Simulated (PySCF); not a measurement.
# Run report: C5H8B, EPR calculation

- system: C5H8B, multiplicity 2
- method: UKS B3LYP, pcH-1 on B C H, non-relativistic, mean-field spin-orbit, GIAO (PySCF 2.14.0)

It belongs to a series of runs on one base structure; here: H removed from sp2 C.

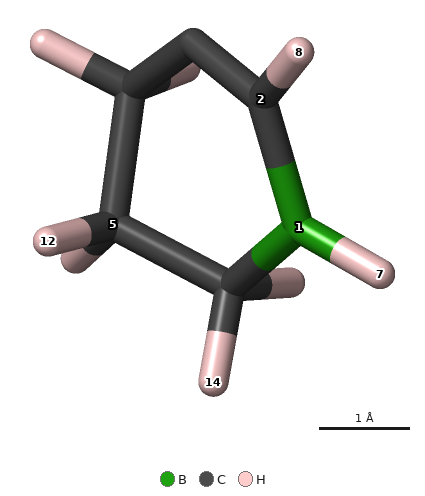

**Figure 1.** The structure (stick view, seen at a tilt; atoms are numbered from 1 in the order of the input).

### The input
```
{"job": {"kind": "epr", "basis": "pcH-1"}, "charge": 0, "multiplicity": 2}
B      0.972424    -1.218905    -0.219327
C      1.782759     0.032134     0.184336
C      1.134712     1.176388     0.166183
C     -0.292689     1.450581     0.016610
C     -1.115323     0.207450     0.409777
C     -0.594485    -1.034830    -0.316457
H      1.506259    -2.211016    -0.539252
H      2.853897    -0.000763     0.334819
H     -0.589667     2.303278     0.633867
H     -0.486048     1.718816    -1.028085
H     -2.169121     0.388038     0.183306
H     -1.020610     0.055618     1.487388
H     -0.848344    -0.953923    -1.380883
H     -1.134442    -1.913338     0.045551
```

The first line tells a small driver script what to run in PySCF; the rest is the geometry in Å.

Launch command:
```bash
OMP_NUM_THREADS=1 python <driver script> task.json out
```

### Log
```
UKS, coarse grid
  cycle   1  E = -220.06855256  |g| = 3.38e-01
  cycle   2  E = -220.02685105  |g| = 4.44e-01
  cycle   3  E = -220.12667763  |g| = 9.04e-02
  cycle   4  E = -220.13034584  |g| = 4.23e-02
  cycle   5  E = -220.13138283  |g| = 7.79e-03
  cycle   6  E = -220.13143444  |g| = 3.52e-03
  cycle   7  E = -220.13144849  |g| = 1.78e-03
  cycle   8  E = -220.13145522  |g| = 5.93e-04
UKS, final grid
  cycle   1  E = -220.13144786  |g| = 4.52e-04
  cycle   2  E = -220.13144815  |g| = 5.15e-04
  cycle   3  E = -220.13144833  |g| = 1.91e-04
  cycle   4  E = -220.13144842  |g| = 1.94e-04
  cycle   5  E = -220.13144847  |g| = 3.19e-05
  cycle   6  E = -220.13144847  |g| = 5.11e-06
E = -220.13144847 Eh   <S^2> = 0.7576 (exact 0.7500)
g shifts (ppm)      1          2          3
  rmc          -160       -160       -160
  gc             28         10        -25
  oz_so       -1059        -43       1090
  total       -1192       -194        905
hyperfine (MHz)  atom isotope    a_iso     a_fc   dipolar eigenvalues
    0   11B      52.07      52.07     -7.99     -4.92     12.91
    1   13C     -16.70     -16.70    -19.36     -2.54     21.90
    2   13C     304.86     304.86    -77.37    -59.90    137.27
    3   13C      25.22      25.22     -7.31     -6.14     13.45
    4   13C      27.72      27.72     -6.41     -6.04     12.44
    5   13C      -4.66      -4.66     -0.82     -0.49      1.31
    6    1H      18.92      18.92     -3.36     -0.97      4.33
    7    1H     104.30     104.30     -7.55     -6.10     13.65
    8    1H      47.94      47.94     -7.38     -5.95     13.33
    9    1H       4.55       4.55     -6.91     -4.22     11.13
   10    1H      13.54      13.54     -4.02     -0.95      4.97
   11    1H      -3.76      -3.76     -4.30     -1.48      5.77
   12    1H      -1.13      -1.13     -1.87     -1.25      3.12
   13    1H       1.82       1.82     -1.41     -0.78      2.19
```

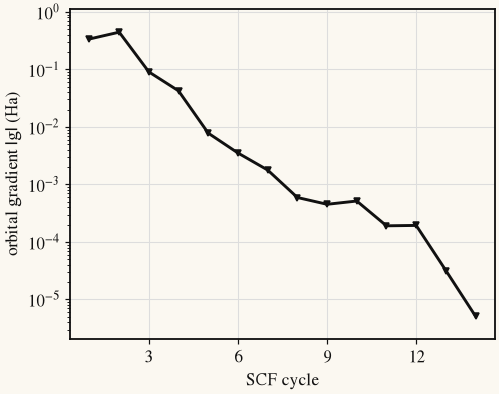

**Figure 2.** Convergence of the self-consistent field: orbital gradient |g| against the SCF cycle. All cycles printed in the log are drawn one after another.

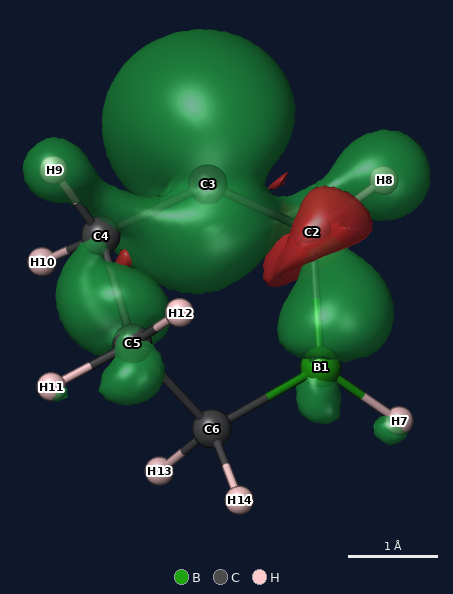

**Figure 3.** Isosurfaces of the spin density at +0.015 (green) and −0.015 e/Å³ (red), seen at a tilt. The unpaired spin (1 electron) lies mostly on C3 (about 0.7) and C4 (about 0.1), in electrons by Hirshfeld's partition.

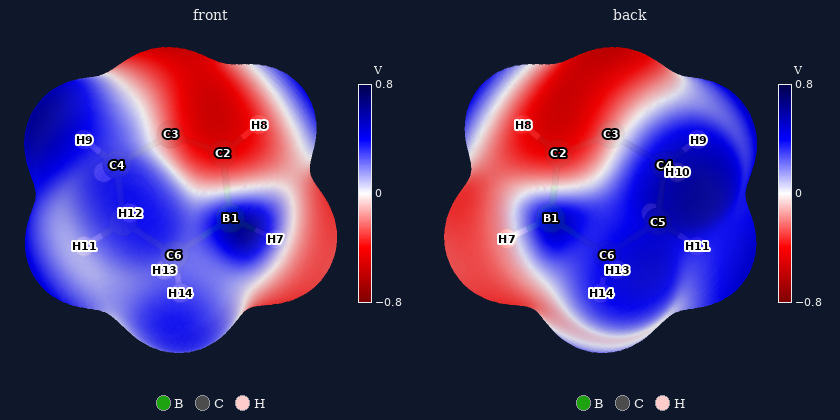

**Figure 4.** The molecular electrostatic potential painted on the density surface at 0.001 e/bohr³, seen at a tilt and from behind; red is negative and blue positive. A positive charge is drawn to the negative regions and a negative charge to the positive ones.

### Results in brief

| quantity | value |
| --- | --- |
| outcome | converged |
| total energy | −220.131448 hartree |
| ⟨S²⟩ | 0.758 |
| isotropic g | 2.0022 |
| hardware | 1 CPU thread, shared host |
| wall time | 87 s |
| peak memory | 0.85 GiB |

Hardware used: one thread of AMD EPYC. The machine was shared with other jobs.
